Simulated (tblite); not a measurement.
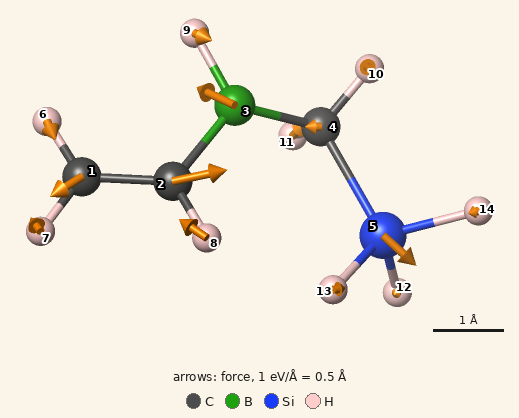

Starting geometry of C$_{3}$H$_{9}$BSi with the computed forces as orange arrows. Style: ball-and-stick. Shown at a tilt.

Theory: tblite, GFN2-xTB geometry optimisation, gas phase. 

What follows when this structure is relaxed?

It isn't relaxed: the largest force vector, on B3, is 1.70 eV/Å. The final displacements have little in common with the starting forces (cosine between the two patterns 0.18). The energy falls by 59.9 kJ/mol in 132 geometry steps. H8 moves most after the best rigid fit: 1.76 Å. Largest moves by element: H 1.76 Å, C 0.63 Å, Si 0.36 Å, B 0.28 Å. Some distances before and after: C4–Si5 1.865 → 1.914 Å, B3–H9 1.205 → 1.174 Å, C4–H11 1.122 → 1.091 Å, C2–H8 1.114 → 1.087 Å. Bond angles that change, for instance: B3–C4–H11 106.7° → 113.4°, C2–C1–H7 116.8° → 123.2°, C2–B3–H9 113.9° → 119.6°. Among other motions, groups turn about C4–Si5 by about 50°. The run took 1.1 s on 1 thread of Arm Neoverse N1, on a shared host.
